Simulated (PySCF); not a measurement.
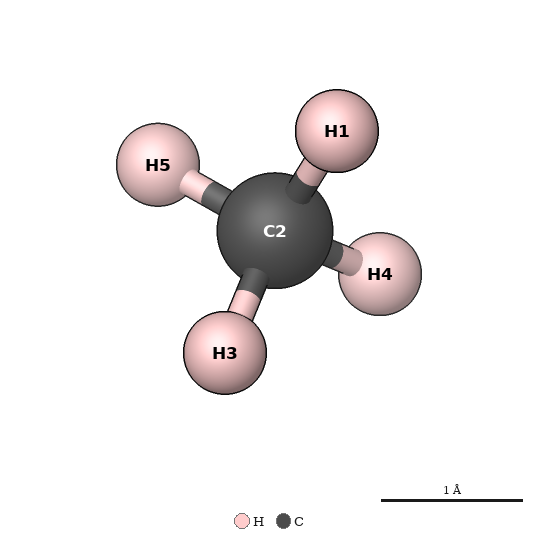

The view is orthographic, and the bar gives the scale. Computed geometry: PBE0-D4/def2-TZVP optimisation. No frequency run is at hand to confirm it as a minimum.

Give an XYZ file in the frame of the picture: x to the right, y up, z towards the viewer, origin at the mean of the atomic positions.

```xyz
5
CH4
H    0.44   0.71   0.70
C    0.00   0.00   0.00
H   -0.36  -0.87   0.55
H    0.75  -0.31  -0.73
H   -0.84   0.47  -0.52
```

The PBE0-D4/def2-TZVP relaxation behind this (5 atoms in its input) took 1.5 s (wall time) on 4 threads of AMD EPYC 9R45. The host was shared with other jobs.
